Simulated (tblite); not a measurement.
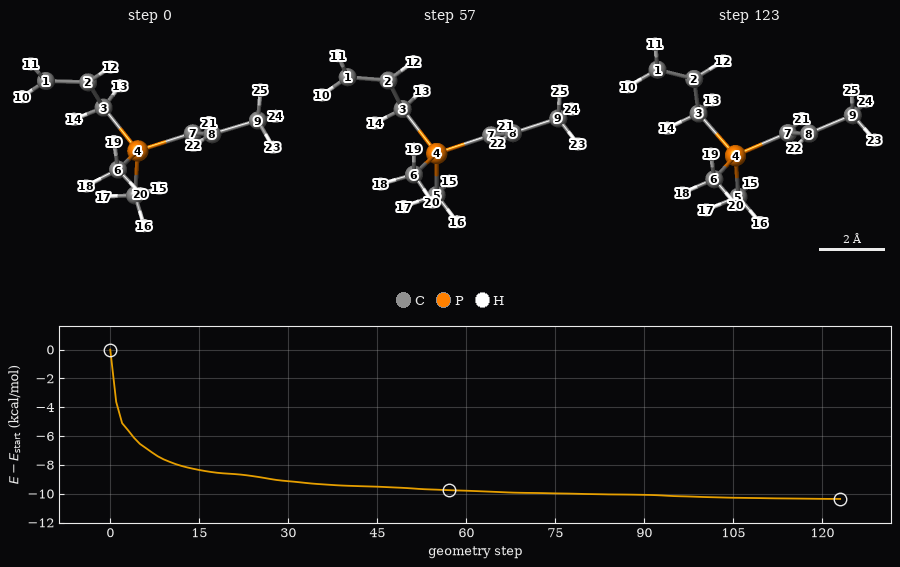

Frames of a relaxation of C8H16P (charge +1), marked on the history of the run. A ball-and-stick model, seen from a free direction.

The calculation used GFN2-xTB geometry optimisation, gas phase in tblite 0.8.0. 

Question: Describe the path.

Answer: Over 123 geometry steps the energy falls by 10.4 kcal/mol. The atom that moves furthest after the best rigid fit is H11 (0.98 Å). By element the largest moves are H 0.98 Å, C 0.53 Å, P 0.17 Å. Some distances before and after: C9–H23 1.139 → 1.090 Å, C3–P4 1.789 → 1.827 Å, C1–H10 1.110 → 1.078 Å, C6–H18 1.116 → 1.090 Å. Among the angles between lasting bonds that change: P4–C7–C8 116.6° → 124.5°, P4–C7–H21 121.7° → 114.4°, C1–C2–C3 116.7° → 123.6°. Among other motions, groups turn about P4–C5 by about 25°, C3–P4 by about 25°. Cost: 1.2 s on 1 thread of Arm Neoverse V1, with other jobs on the host. From step 0 to 57: H16 moves most (0.48 Å), energy −9.75 kcal/mol. From step 57 to 123: H11 moves most (0.63 Å), energy −0.61 kcal/mol.

| step | E − E(0), kcal/mol |
| --- | --- |
| 0 | 0.00 |
| 1 | -3.63 |
| 2 | -5.10 |
| 3 | -5.60 |
| 4 | -6.12 |
| 5 | -6.54 |
| 6 | -6.83 |
| 7 | -7.13 |
| 8 | -7.40 |
| 9 | -7.62 |
| 10 | -7.78 |
| 16 | -8.43 |
| 22 | -8.67 |
| 28 | -9.04 |
| 34 | -9.29 |
| 40 | -9.45 |
| 46 | -9.53 |
| 52 | -9.67 |
| 58 | -9.77 |
| 64 | -9.86 |
| 69 | -9.93 |
| 75 | -9.98 |
| 81 | -10.03 |
| 87 | -10.06 |
| 93 | -10.12 |
| 99 | -10.21 |
| 105 | -10.28 |
| 111 | -10.31 |
| 117 | -10.34 |
| 123 | -10.36 |
